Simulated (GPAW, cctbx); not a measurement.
## NbRu3: deformation density and structure factors from DFT

Question: by how much does bonding change the X-ray structure factors of NbRu3, and what does a routine refinement make of it?

The structure was built from the Cu3Au structure type, with a starting volume within about 10 % of a database entry's, and then relaxed; it need not be the stable form. All numbers below are calculated.

## Step 1: Relax the structure

The density hangs on the geometry, so cell and atoms are relaxed first, with the symmetry held. The cutoff is set higher than for the density because stress converges slowly with plane waves.

Settings: GPAW 26.7.0, PBE, 570 eV, 5×5×5 k-points, Fermi–Dirac width 0.1 eV, BFGS to 0.03 eV/Å.

```text
cell
1.0
     3.741609598    0.000000000    0.000000000
     0.000000000    3.741609598    0.000000000
     0.000000000    0.000000000    3.741609598
Nb Ru
1 3
Direct
0.000000000 0.000000000 0.000000000
0.000000000 0.500000000 0.500000000
0.500000000 0.000000000 0.500000000
0.500000000 0.500000000 0.000000000
```

```console
$ OMP_NUM_THREADS=1 mpirun -n 4 gpaw python run.py > gpaw.log
```

```text
BFGS:    0      -38.581679        3.310983
BFGS:    1      -38.976622        2.214876
BFGS:    2      -39.331145        0.255740
BFGS:    3      -39.337546        0.023894
cell  3.8898 3.8898 3.8898  90.00 90.00 90.00
volume 58.854 A^3, largest force 0.000 eV/A, largest stress 0.26 GPa
```

The cell moved far, while the k-mesh and basis were chosen for the start, so the final shape may be somewhat biased.

After 3 steps the volume has changed by +12.4 % and the energy by -0.756 eV; the largest stress left is 0.26 GPa. It took 40 s on 4 cores of Arm Neoverse N1 (shared host), peak memory 0.75 GiB.

Relaxed structure: Pm-3m (no. 221), a = 3.8898 Å, b = 3.8898 Å, c = 3.8898 Å, α = 90.00°, β = 90.00°, γ = 90.00°.

```csv
atom,mult.,x,y,z
Ru1,3,0,1/2,1/2
Nb1,1,0,0,0
```

## Step 2: Density and charge transfer

X-rays see the whole electron density, so the PAW density is rebuilt with its core regions. Subtracting spherical free atoms from the same code cancels the cores and leaves the deformation density Δρ, the part due to bonding.

Settings: PBE, 450 eV, 6×6×6 k-points, Fermi–Dirac width 0.1 eV; primitive cell of 4 atoms.

```console
$ OMP_NUM_THREADS=1 mpirun -n 4 gpaw python run.py > gpaw.log
```

```text
|iter:   1|       0s |  -42.127024 | +0.23 |       |
|iter:   2|       1s |  -41.549226 | -1.93 | -1.06 |
|iter:   3|       2s |  -39.235650 | -0.91 | -1.10 |
...
|iter:   8|       6s |  -39.165322c| -6.23 | -3.82 |
|iter:   9|       6s |  -39.165327c| -6.99 | -4.12c|
|iter:  10|       7s |  -39.165327c| -7.79c| -4.92c|
```

```text
grid (40, 40, 40)  electrons 173.000  moved by bonding 1.482 e
deformation density beyond 0.5 A of the nuclei: max 0.071, min -0.269 e/A^3
atom        x       y       z   Voronoi charge  moment
Ru1    0.0000  0.5000  0.5000     -0.084       0.00
Ru2    0.5000  0.0000  0.5000     -0.084       0.00
Ru3    0.5000  0.5000  0.0000     -0.084       0.00
Nb4    0.0000  0.0000  0.0000      0.252       0.00
mean inner potential of superposed free atoms 31.621 V
total magnetic moment 0.000 muB
```

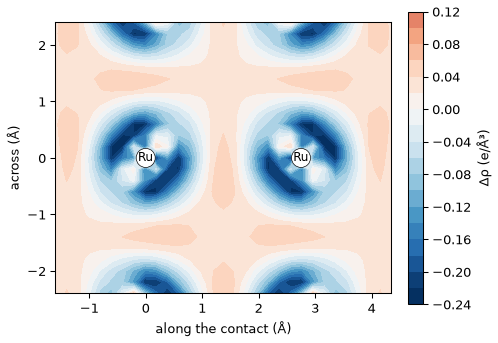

Deformation density in a plane through the shortest contact of the Ru atom at the origin; red gains electrons, blue loses them.

Ru gains most (-0.08 e) and Nb loses most (+0.25 e), as electronegativity suggests. Along the shortest contact from the Ru atom at the map's origin, Ru–Ru at 2.75 Å, Δρ is +0.05 e/Å³ at the midpoint: a modest build-up. At the midpoints of other shortest contacts it is +0.05 (Ru–Nb, 2.75 Å) e/Å³. Point values carry grid noise of about 0.01 e/Å³. The run needed 10 iterations, 17 s.

## Step 3: Structure factors

The Fourier components of Δρ, added to those of the free atoms, give the static X-ray structure factors; the Mott–Bethe relation turns them into the Fourier components V of the potential that fast electrons feel.

```text
static structure factors of the conventional cell: F in electrons, V (Mott-Bethe) in volts
   h  k  l      d  |F| table  |F| free   |F| DFT   change   |V| free  |V| DFT  change %
   0  1  0  3.8898     3.133     3.123     3.196    0.073     0.145    0.231     59.6
   0  1  1  2.7505     2.908     2.869     2.994    0.125     0.077    0.004    -95.5
   1  1  1  2.2458   132.665   132.509   131.697   -0.812    15.904   16.223      2.0
   0  2  0  1.9449   125.546   125.451   124.691   -0.760    14.007   14.231      1.6
   0  2  1  1.7396     2.219     2.222     2.202   -0.020     0.183    0.188      2.5
   1  2  1  1.5880     2.076     2.072     1.917   -0.155     0.182    0.213     16.7
   0  2  2  1.3753   106.621   106.760   106.884    0.124     9.757    9.738     -0.2
   1  2  2  1.2966     1.755     1.741     1.634   -0.107     0.165    0.179      8.5
   0  3  0  1.2966     1.755     1.741     1.571   -0.170     0.165    0.187     13.5
   0  3  1  1.2301     1.669     1.659     1.654   -0.005     0.158    0.159      0.4
   1  3  1  1.1728    97.801    97.992    98.155    0.163     8.035    8.018     -0.2
   2  2  2  1.1229    95.454    95.641    95.923    0.282     7.596    7.569     -0.4
   0  3  2  1.0788     1.461     1.474     1.478    0.004     0.138    0.138     -0.3
   1  3  2  1.0396     1.408     1.429     1.475    0.046     0.132    0.128     -2.9
```

The largest X-ray change is -0.81 e on 111, 0.6 % of |F|. For electrons V goes as (Z − F)/g², so a change of F counts against Z − F, which is small at low angle and wherever the atoms' terms cancel: |V| of 010 moves by +59.6 % (0.14 to 0.23 V) against +2.3 % in |F|. The last three rows still change by up to 0.28 e, so the effect has not died out in this range. The tabulated Hartree–Fock atoms differ from the free DFT atoms by up to 0.19 e, so the choice of reference atom matters too.

## Step 4: Refining ordinary atoms against data with bonding

Routine crystallography fits spherical atoms. To see the bias, intensities are simulated from tabulated atoms plus the DFT change ΔF, so that bonding alone can misfit (2720 reflections of the full sphere, merged to the counts below, to 0.45 Å, 1.5 % proportional noise plus counting noise, assumed isotropic U as listed, Δρ smeared by the mean U) and refined with cctbx over different ranges.

```
                    range  data      R1  GooF  U Ru1 (true 0.0083)  U Nb1 (true 0.0085)  largest shift (Å)  Δρ max, min (e/Å³)
                 all data    98  0.0044  1.00               0.0083               0.0085             0.0000         0.24, -0.35
 low resolution, d > 0.84    22  0.0033  1.09               0.0080               0.0082             0.0000         0.09, -0.30
     high order, d < 0.75    70  0.0044  0.96               0.0083               0.0085             0.0000         0.22, -0.25
occupancies free, d > 0.7    33  0.0037  1.05               0.0082               0.0084             0.0000         0.16, -0.23
```

With all data GooF is 1.00, so at this noise the bonding hardly shows; the top residual peak, near noise level, lies 1.47 Å from Nb and 1.77 Å from Ru. U of Ru1 is off by -4 % at low resolution and by +0 % from high-order data, where mostly the cores scatter (GooF 0.96). Symmetry fixes every coordinate, so the shifts are zero by construction. With Ru1 held at 1 and the scale free, the other occupancies refine to Nb1 1.000(0.001), within three s.u. of full.

## Step 5: Answer

Bonding moves 1.48 e in the primitive cell of NbRu3 and changes the structure factors of the conventional cell in the table above by at most 0.81 e (111, 0.6 %), and among reflections above 2 % of the strongest by up to 4.4 % (011). The shortest bond, Ru–Ru, has Δρ = +0.05 e/Å³ at its midpoint. With all data GooF is 1.00, so at this noise the bonding hardly shows. Limits: static density, frozen cores, no spin–orbit coupling.

[Outputs are excerpts: Python notices, other lines and further rows are left out; steps that failed or that the build refused (PBEsol, TPSS) are not shown.]

[Logs are printed without paths, hosts, clocks, repeated set-up lines and the standing remarks that a program may print on its own settings, such as how far it seeks lower states.]
